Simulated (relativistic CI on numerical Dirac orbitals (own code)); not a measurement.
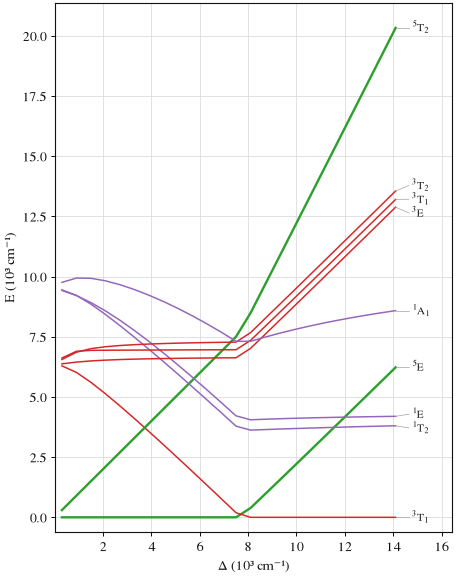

Energies of the terms of d⁴ in an octahedral field as Δ is swept, with B = 300 cm⁻¹, C = 1,280 cm⁻¹. Parametric ligand-field model of a d shell (Racah B and C, crystal field, no spin-orbit coupling), computed by exact diagonalisation. Parity subscripts are left off.

> Where does the ground state change, and which bands are spin-allowed?

The ground state changes: ⁵E from Δ = 300 cm⁻¹, then ³T₁ from Δ = 8,100 cm⁻¹. This is a change of spin, from S = 2.0 to S = 1.0, between Δ = 7,500 cm⁻¹ and Δ = 8,100 cm⁻¹. At Δ = 6,300 cm⁻¹ the lowest spin-allowed transitions from ⁵E go to ⁵T₂ at 6,300 cm⁻¹ (1590 nm).
